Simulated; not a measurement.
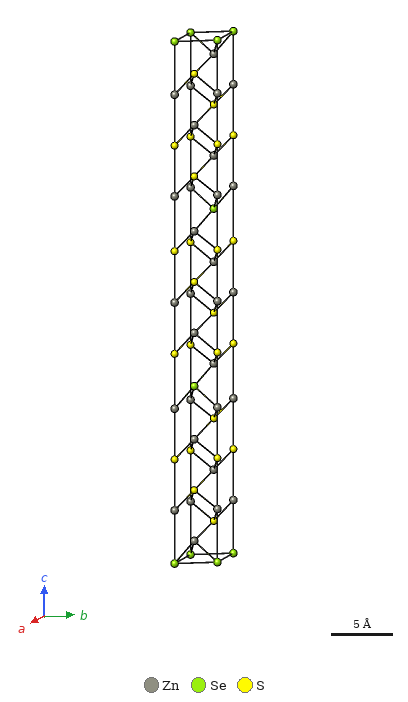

Fig. 1: The structure as given in the input (ball-and-stick view of the cell 3 times as large as that of the calculation, set on its symmetry axes, seen slightly off an axis). Near neighbours in the crystal (not all of them lie inside the picture): Zn has 6 S at 2.50 to 2.54 Å; Zn has 3 S at 2.49 Å and 3 Se at 2.63 Å; Se has 6 Zn at 2.63 Å; S has 6 Zn at 2.49 to 2.54 Å.

**Run report: Zn5SeS4, geometry relaxation (part 1 of 2)**

- system: Zn5SeS4 (10 atoms in the cell)
- method: DFT, r2SCAN+rVV10, plane waves, PAW

The structure was built on a prototype by a generator; it need not be a known phase. The run did not end well. The geometry comes from this level: PBEsol.

**Log**
```
basis.fft_grid_basis auto: the FFT boxes are laid along the combinations [[1, 0, -1], [0, 1, -1], [0, 0, 1]] of the cell's own vectors, 3.574, 3.574 and 14.875 Å long. The dense box has 30×30×125 points. Along the cell's own vectors, as sized, it would have 125×125×125, 17.36 times as many. Of the 12 symmetry operations that the crystal satisfies within crystal.symmetry.tolerance (time reversal apart; of a slab, those that keep its plane) the dense box along the cell's own vectors carries 12, and the one as laid loses 8 of those. basis.fft_grid_basis: typed keeps the cell's own vectors: state it where this run's energies or levels are differenced outside the engine with another run's, or held beside a run that keeps those vectors.
Engine: dft, x86_64-unknown-linux-gnu
Pseudopotentials: kind: paw
Pseudopotential: Zn, paw, valence charge 12, recommended cutoff 500 eV (meta_gga), Zn.paw
Pseudopotential: Se, paw, valence charge 16, recommended cutoff 500 eV (meta_gga), Se.paw
Pseudopotential: S, paw, valence charge 6, recommended cutoff 500 eV (meta_gga), S.paw
Functional definition: r2SCAN+rVV10
  parameter k0 = 0.174
  parameter k1 = 0.065
  parameter a1 = 4.9479
  exchange = r2scan_x(k0 = k0, k1 = k1, a1 = a1)
  correlation = r2scan_c + rvv10(11.95, 0.0093)
Crystal: 10 atoms, lattice volume = 162.978 Å³
Basis set: ecut = 500 eV, 4193 PW (Γ), FFT grids on a1−a3, a2−a3, a3, exchange–correlation on 120×120×500 points (64 copies of the dense FFT grid, shifted against one another)
Bands: 60, of which v1, the nominal top of the filled ones, is band 50 counted from 1 (49 counted from 0)
Symmetry: 12 space group operations
Space group: R-3m (ITA 166), of the structure as read, at distance tolerance 5.5e-5 Å
k-points: 65 of 512
Non-local potential: Zn, projectors of the file, l = 0: 2, l = 1: 2, l = 2: 3, l = 3: 1
Non-local potential: Se, projectors of the file, l = 0: 2, l = 1: 2, l = 2: 3, l = 3: 1
Non-local potential: S, projectors of the file, l = 0: 2, l = 1: 2, l = 2: 2
PAW form: soft (Blöchl's): semilocal exchange-correlation on the pseudo side does not see the compensation charge
rVV10 density: all electrons in the spheres
PAW frozen core: Zn, regenerated for the run's functional (the file was generated under x = pbe(κ = 0.804, μ = 0.2195149727645171), c = pbe(β = 0.06672455060314922))
PAW frozen core: Se, regenerated for the run's functional (the file was generated under x = pbe(κ = 0.804, μ = 0.2195149727645171), c = pbe(β = 0.06672455060314922))
PAW frozen core: S, regenerated for the run's functional (the file was generated under x = pbe(κ = 0.804, μ = 0.2195149727645171), c = pbe(β = 0.06672455060314922))
PAW one-centre angular grid: Zn, 590 points (default); XC on 261 of its mesh's 2673 points in the sphere
PAW one-centre angular grid: Se, 590 points (default); XC on 160 Gauss nodes
PAW one-centre angular grid: S, 302 points (default); XC on 160 Gauss nodes
Initial density: superposition of atomic densities (neutral atoms: chi_scale 0, normalization atom), corrected by the library's trained network
Initial wavefunctions: pseudopotential atomic-orbital guess
Functional: x = r2scan, c = r2scan + rvv10(b = 11.95, C = 0.0093); τ floored in thin density (d = 2e-4 eV/Å³)
SCF iter   1: F=—  HF=-25727.106147 eV  |F-HF|=—  |Δ(HF+E_count)|=         —  Δρ=1.72e-2  dr2=2.35e-1  dr2_τ=2.86e-2  ethr=1.77e-3  ⟨swp⟩=9.1  Hψ=18243  notcnv=0  defer=22
preconditioner: auto → Resta (q_TF=auto, 2.515 Å⁻¹)  ε∞=7.0  [insulator: Δε(μ)=0.117 eV  Ē_g=11.312 eV  σ=0.030 eV  W_gap=0.75  n_scr=52 (ndim 8)  ℏωp=27.6 eV  f_vac=0.000  D(μ)=0.97/eV (n_scr^D=4)  ε∞_Penn≈7.0]
SCF iter   2: F=—  HF=-25727.154375 eV  |F-HF|=—  |Δ(HF+E_count)|=   4.82e-2  Δρ=4.15e-3  dr2=2.49e-2  dr2_τ=1.17e-3  ethr=2.35e-4  ⟨swp⟩=2.1  Hψ=7461  notcnv=0  defer=285
SCF iter   3: F=—  HF=-25727.150179 eV  |F-HF|=—  |Δ(HF+E_count)|=   4.20e-3  Δρ=4.22e-3  dr2=1.58e-2  dr2_τ=9.43e-5  ethr=2.49e-5  ⟨swp⟩=2.0  Hψ=6580  notcnv=0  defer=220
automatic band count: iteration 3 solves 59 bands in place of 60: the levels show a gap, and the empty bands left out lie too high to hold charge; the band table lists the bands solved (type scf.n_extra_bands for more)
SCF iter   4: F=—  HF=-25727.148514 eV  |F-HF|=—  |Δ(HF+E_count)|=   1.67e-3  Δρ=4.99e-4  dr2=2.06e-4  dr2_τ=2.27e-5  ethr=1.58e-5  ⟨swp⟩=2.3  Hψ=6407  notcnv=0  defer=220
SCF iter   5: F=—  HF=-25727.148727 eV  |F-HF|=—  |Δ(HF+E_count)|=   2.13e-4  Δρ=2.42e-4  dr2=6.36e-5  dr2_τ=1.98e-6  ethr=2.06e-7  ⟨swp⟩=2.0  Hψ=6823  notcnv=0  defer=220
SCF iter   6: F=—  HF=-25727.148827 eV  |F-HF|=—  |Δ(HF+E_count)|=   1.00e-4  Δρ=9.43e-5  dr2=1.23e-5  dr2_τ=2.02e-7  ethr=6.36e-8  ⟨swp⟩=2.0  Hψ=6823  notcnv=0  defer=220
SCF iter   7: F=—  HF=-25727.148823 eV  |F-HF|=—  |Δ(HF+E_count)|=   3.32e-6  Δρ=4.02e-5  dr2=1.94e-6  dr2_τ=2.28e-8  ethr=1.23e-8  ⟨swp⟩=2.0  Hψ=6214  notcnv=0  defer=220
SCF iter   8: F=—  HF=-25727.148824 eV  |F-HF|=—  |Δ(HF+E_count)|=   2.17e-7  Δρ=1.04e-5  dr2=1.79e-7  dr2_τ=1.10e-8  ethr=1.94e-9  ⟨swp⟩=2.0  Hψ=6282  notcnv=0  defer=220
SCF iter   9: F=-25727.148824 eV  HF=-25727.148824 eV  |F-HF|=1.20e-8  |Δ(HF+E_count)|=   1.24e-7  Δρ=4.31e-6  dr2=2.62e-8  dr2_τ=6.68e-10  ethr=1.00e-10  ⟨swp⟩=4.7  Hψ=14125  notcnv=0
SCF 1 converged in 9 iterations: F = -25727.148824 eV  dr2 = 2.62e-8
  greatest PAW one-centre occupation: 1.000 electrons in one spin orbital (limit 2), on the Se atom at site 5 (counted from 0), in its partial waves of l = 2
relax step   1: F+E_penalty+E_count = -25727.14882374 eV  Δ(F+E_penalty+E_count) = +0.000e0 eV  max|allowed force component| = 2.385e-1 eV/Å  Δτ_max = 0.0000 Å  P = +1.362 GPa  Ω = 162.978 Å³  (9 SCF iters, dr2 threshold 1.00e-7 eV, accepted)
Crystal: 10 atoms, lattice volume = 164.656 Å³
Basis set: ecut = 500 eV, 4247 PW (Γ), FFT grids on a1−a3, a2−a3, a3, exchange–correlation on 120×120×500 points (64 copies of the dense FFT grid, shifted against one another)
rVV10 density: all electrons in the spheres
Initial density: handed on by an earlier stage of this run
Initial wavefunctions: those handed on with the density
iter 1 solved again at ethr=8.15e-6 eV; its pass at ethr=3.10e-3 eV (dr2=8.15e-3 eV) is discarded
SCF iter   1: F=—  HF=-25727.145911 eV  |F-HF|=—  |Δ(HF+E_count)|=         —  Δρ=3.17e-3  dr2=8.25e-3  dr2_τ=1.93e-2  ethr=8.15e-6  ⟨swp⟩=2.2  Hψ=17345  notcnv=0
automatic band count: iteration 1 solves 58 bands in place of 60: the levels show a gap, and the empty bands left out lie too high to hold charge; the band table lists the bands solved (type scf.n_extra_bands for more)
preconditioner: auto → Kerker (q_TF=auto, 2.511 Å⁻¹)  [metal: Δε(μ)=0.058 eV  Ē_g=10.656 eV  σ=0.030 eV  W_gap=0.41  n_scr=52 (ndim 8)  ℏωp=27.5 eV  f_vac=0.000  D(μ)=1.09/eV (n_scr^D=4)]
SCF iter   2: F=—  HF=-25727.164497 eV  |F-HF|=—  |Δ(HF+E_count)|=   1.86e-2  Δρ=1.65e-3  dr2=2.58e-3  dr2_τ=6.12e-5  ethr=8.15e-6  ⟨swp⟩=4.9  Hψ=10134  notcnv=0  defer=288
automatic band count: iteration 2 solves 60 bands in place of 58: the levels no longer show a gap clear of their residuals, so the SCF keeps every band
SCF iter   3: F=—  HF=-25727.164494 eV  |F-HF|=—  |Δ(HF+E_count)|=   3.16e-6  Δρ=3.46e-4  dr2=3.81e-4  dr2_τ=1.32e-5  ethr=2.58e-6  ⟨swp⟩=2.1  Hψ=7105  notcnv=0  defer=289
SCF iter   4: F=—  HF=-25727.164628 eV  |F-HF|=—  |Δ(HF+E_count)|=   1.34e-4  Δρ=1.34e-4  dr2=1.69e-4  dr2_τ=1.19e-6  ethr=3.81e-7  ⟨swp⟩=2.5  Hψ=6208  notcnv=0  defer=289
SCF iter   5: F=—  HF=-25727.164620 eV  |F-HF|=—  |Δ(HF+E_count)|=   8.77e-6  Δρ=7.48e-5  dr2=7.98e-5  dr2_τ=3.23e-7  ethr=1.69e-7  ⟨swp⟩=2.7  Hψ=6729  notcnv=0  defer=289
SCF iter   6: F=—  HF=-25727.164612 eV  |F-HF|=—  |Δ(HF+E_count)|=   7.49e-6  Δρ=4.53e-5  dr2=3.93e-5  dr2_τ=5.67e-8  ethr=7.98e-8  ⟨swp⟩=2.4  Hψ=5911  notcnv=0  defer=289
SCF iter   7: F=—  HF=-25727.164610 eV  |F-HF|=—  |Δ(HF+E_count)|=   2.52e-6  Δρ=3.86e-5  dr2=1.96e-5  dr2_τ=4.46e-8  ethr=3.93e-8  ⟨swp⟩=2.2  Hψ=5470  notcnv=0  defer=289
SCF iter   8: F=—  HF=-25727.164607 eV  |F-HF|=—  |Δ(HF+E_count)|=   2.39e-6  Δρ=2.44e-5  dr2=4.82e-6  dr2_τ=1.47e-8  ethr=1.96e-8  ⟨swp⟩=2.9  Hψ=6798  notcnv=0  defer=289
SCF iter   9: F=-25727.164607 eV  HF=-25727.164607 eV  |F-HF|=2.44e-7  |Δ(HF+E_count)|=   1.77e-7  Δρ=8.91e-6  dr2=2.68e-7  dr2_τ=5.51e-9  ethr=1.00e-9  ⟨swp⟩=3.0  Hψ=15776  notcnv=0
SCF 2 converged in 9 iterations: F = -25727.164607 eV  dr2 = 2.68e-7
relax step   2: F+E_penalty+E_count = -25727.16460672 eV  Δ(F+E_penalty+E_count) = -1.578e-2 eV  max|allowed force component| = 1.128e-1 eV/Å  Δτ_max = 0.0268 Å  P = +0.310 GPa  Ω = 164.656 Å³  energy of the carried Pulay correction = -4.110e-4 eV  (9 SCF iters, dr2 threshold 1.00e-6 eV, accepted)
Crystal: 10 atoms, lattice volume = 165.323 Å³
Basis set: ecut = 500 eV, 4235 PW (Γ), FFT grids on a1−a3, a2−a3, a3, exchange–correlation on 120×120×500 points (64 copies of the dense FFT grid, shifted against one another)
rVV10 density: all electrons in the spheres
iter 1 solved again at ethr=5.70e-7 eV; its pass at ethr=3.10e-3 eV (dr2=5.70e-4 eV) is discarded
SCF iter   1: F=—  HF=-25727.165940 eV  |F-HF|=—  |Δ(HF+E_count)|=         —  Δρ=7.46e-4  dr2=5.67e-4  dr2_τ=1.30e-3  ethr=5.70e-7  ⟨swp⟩=3.0  Hψ=17895  notcnv=0
automatic band count: iteration 1 solves 58 bands in place of 60: the levels show a gap, and the empty bands left out lie too high to hold charge; the band table lists the bands solved (type scf.n_extra_bands for more)
preconditioner: auto → Kerker (q_TF=auto, 2.509 Å⁻¹)  [metal: Δε(μ)=0.054 eV  Ē_g=10.640 eV  σ=0.030 eV  W_gap=0.38  n_scr=52 (ndim 8)  ℏωp=27.4 eV  f_vac=0.000  D(μ)=1.06/eV (n_scr^D=4)]
SCF iter   2: F=—  HF=-25727.167481 eV  |F-HF|=—  |Δ(HF+E_count)|=   1.54e-3  Δρ=3.95e-4  dr2=1.66e-4  dr2_τ=4.13e-6  ethr=5.67e-7  ⟨swp⟩=4.4  Hψ=9633  notcnv=0  defer=123
automatic band count: iteration 2 solves 60 bands in place of 58: the levels no longer show a gap clear of their residuals, so the SCF keeps every band
SCF iter   3: F=—  HF=-25727.167468 eV  |F-HF|=—  |Δ(HF+E_count)|=   1.34e-5  Δρ=1.00e-4  dr2=2.43e-5  dr2_τ=1.35e-6  ethr=1.66e-7  ⟨swp⟩=2.6  Hψ=7799  notcnv=0  defer=144
SCF iter   4: F=—  HF=-25727.167471 eV  |F-HF|=—  |Δ(HF+E_count)|=   3.72e-6  Δρ=6.13e-5  dr2=6.89e-6  dr2_τ=5.51e-8  ethr=2.43e-8  ⟨swp⟩=2.0  Hψ=6100  notcnv=0  defer=144
SCF iter   5: F=—  HF=-25727.167471 eV  |F-HF|=—  |Δ(HF+E_count)|=   9.74e-9  Δρ=3.67e-5  dr2=2.78e-6  dr2_τ=3.50e-8  ethr=6.89e-9  ⟨swp⟩=2.0  Hψ=6176  notcnv=0  defer=144
SCF iter   6: F=-25727.167470 eV  HF=-25727.167471 eV  |F-HF|=4.49e-7  |Δ(HF+E_count)|=   8.29e-7  Δρ=1.16e-5  dr2=5.67e-7  dr2_τ=3.25e-9  ethr=1.00e-9  ⟨swp⟩=3.0  Hψ=16013  notcnv=0
SCF 3 converged in 6 iterations: F = -25727.167470 eV  dr2 = 5.67e-7
relax step   3: F+E_penalty+E_count = -25727.16747006 eV  Δ(F+E_penalty+E_count) = -2.863e-3 eV  max|allowed force component| = 4.717e-2 eV/Å  Δτ_max = 0.0062 Å  P = -0.093 GPa  Ω = 165.323 Å³  energy of the carried Pulay correction = -5.732e-4 eV  (6 SCF iters, dr2 threshold 1.00e-6 eV, accepted)
Crystal: 10 atoms, lattice volume = 165.256 Å³
rVV10 density: all electrons in the spheres
iter 1 solved again at ethr=6.11e-8 eV; its pass at ethr=3.10e-3 eV (dr2=6.11e-5 eV) is discarded
SCF iter   1: F=—  HF=-25727.167853 eV  |F-HF|=—  |Δ(HF+E_count)|=         —  Δρ=1.68e-4  dr2=6.72e-5  dr2_τ=1.63e-4  ethr=6.11e-8  ⟨swp⟩=3.6  Hψ=16140  notcnv=0  defer=3
preconditioner: auto → Kerker (q_TF=auto, 2.509 Å⁻¹)  [metal: Δε(μ)=0.063 eV  Ē_g=11.107 eV  σ=0.030 eV  W_gap=0.39  n_scr=52 (ndim 8)  ℏωp=27.4 eV  f_vac=0.000  D(μ)=1.06/eV (n_scr^D=4)]
SCF iter   2: F=—  HF=-25727.167900 eV  |F-HF|=—  |Δ(HF+E_count)|=   4.72e-5  Δρ=8.99e-5  dr2=2.04e-5  dr2_τ=2.11e-7  ethr=6.11e-8  ⟨swp⟩=2.0  Hψ=6850  notcnv=0
SCF iter   3: F=—  HF=-25727.167898 eV  |F-HF|=—  |Δ(HF+E_count)|=   2.13e-6  Δρ=2.56e-5  dr2=5.82e-6  dr2_τ=5.38e-8  ethr=2.04e-8  ⟨swp⟩=2.1  Hψ=6760  notcnv=0
SCF iter   4: F=—  HF=-25727.167898 eV  |F-HF|=—  |Δ(HF+E_count)|=   5.47e-8  Δρ=1.46e-5  dr2=4.05e-6  dr2_τ=9.73e-9  ethr=5.82e-9  ⟨swp⟩=2.0  Hψ=6252  notcnv=0
SCF iter   5: F=—  HF=-25727.167898 eV  |F-HF|=—  |Δ(HF+E_count)|=   3.51e-8  Δρ=1.22e-5  dr2=2.96e-6  dr2_τ=5.99e-9  ethr=4.05e-9  ⟨swp⟩=1.0  Hψ=3890  notcnv=0
SCF iter   6: F=—  HF=-25727.167898 eV  |F-HF|=—  |Δ(HF+E_count)|=   1.87e-7  Δρ=5.96e-6  dr2=1.22e-6  dr2_τ=5.08e-9  ethr=2.96e-9  ⟨swp⟩=1.0  Hψ=3969  notcnv=0
SCF iter   7: F=—  HF=-25727.167897 eV  |F-HF|=—  |Δ(HF+E_count)|=   1.09e-7  Δρ=3.92e-6  dr2=4.00e-7  dr2_τ=8.60e-10  ethr=1.22e-9  ⟨swp⟩=1.1  Hψ=3895  notcnv=0
SCF iter   8: F=-25727.167897 eV  HF=-25727.167897 eV  |F-HF|=1.63e-8  |Δ(HF+E_count)|=   5.78e-8  Δρ=2.19e-6  dr2=2.66e-8  dr2_τ=1.54e-10  ethr=1.39e-10  ⟨swp⟩=3.0  Hψ=14603  notcnv=0
SCF 4 converged in 8 iterations: F = -25727.167897 eV  dr2 = 2.66e-8
relax step   4: F+E_penalty+E_count = -25727.16789740 eV  Δ(F+E_penalty+E_count) = -4.273e-4 eV  max|allowed force component| = 1.623e-2 eV/Å  Δτ_max = 0.0042 Å  P = -0.055 GPa  Ω = 165.256 Å³  energy of the carried Pulay correction = -5.569e-4 eV  (8 SCF iters, dr2 threshold 1.39e-7 eV, accepted)
```

Run time: the r2SCAN+rVV10 relaxation behind this (10 atoms in its input) was stopped at its time limit after 7.7 min of wall time on 4 threads of Intel Xeon at 2.5 GHz (Skylake/Cascade Lake), with a peak memory of 1.5 GiB. Launch command: `dft run input.yaml --threads 4 --pin off --max-ram 4608MiB --backend cpu --events-out ev --progress --plain --runs-dir out`. The host was shared, and the program was a development build.
